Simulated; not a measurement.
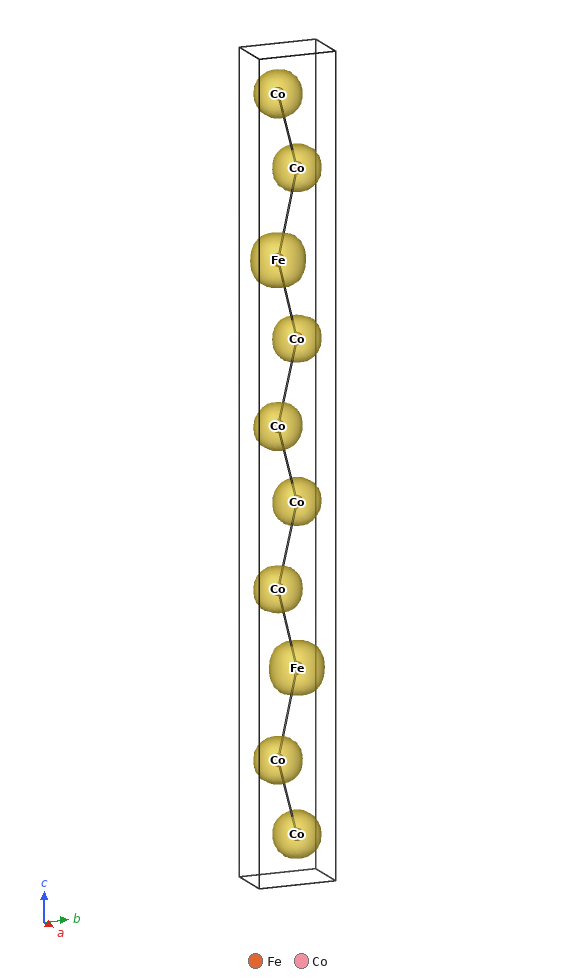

FeCo₄. Isosurfaces of the magnetisation density (up minus down) at +0.4 (yellow) and −0.4 e/Å³ (cyan), seen slightly off an axis. Sticks mark near contacts.

Space group P6₃/mmc; a structure generated by program, which may or may not match a known phase; spin-polarised.

Theory: DFT PBE, scalar-relativistic, plane waves, PAW.

Question: Which atoms carry the moments, and with what signs?

Answer: The largest spin moments sit on Fe: +2.5 μB (×2); Co: +1.7 μB (×8) in one cell of 10 atoms: parallel moments (a ferromagnetic arrangement) in this solution. The cell of the calculation (10 atoms) carries 17.8 μB of net spin moment. Only one sign reaches the isovalue.

The run behind this (10 atoms in its input, 2 SCF iterations) took 93 s (wall time) on 4 threads of Intel Xeon Platinum 8375C (Ice Lake), with a peak memory of 1.6 GiB. The host was shared, and the program was a development build.
